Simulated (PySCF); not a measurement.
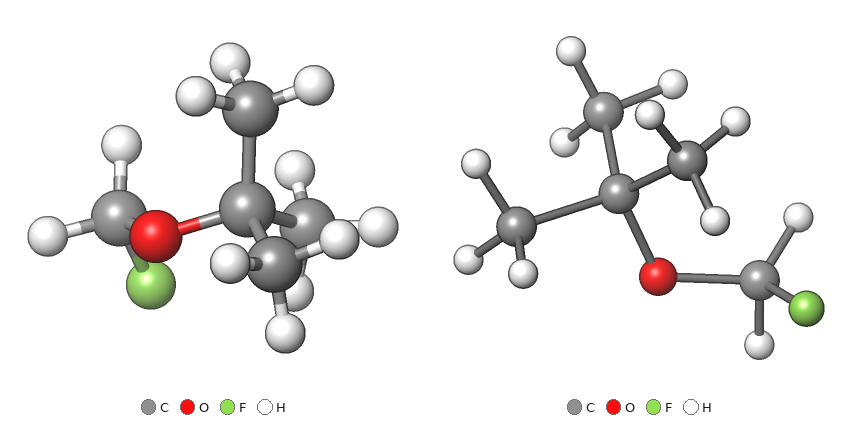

Two views of one molecule.

Geometry: a frame of a GFN2-xTB molecular-dynamics simulation, not a minimum.

Identify the structure.

The molecule is C5H11FO. Its SMILES string is `CC(C)(C)OCF`. It has no ring. Among its groups: ether, C–F bond. Coordination: 5 C tetrahedral; 1 O bent.

The PBE0/pcSseg-1 NMR shielding run behind this (18 atoms in its input) took 62 s of wall time on one thread (processor not recorded).
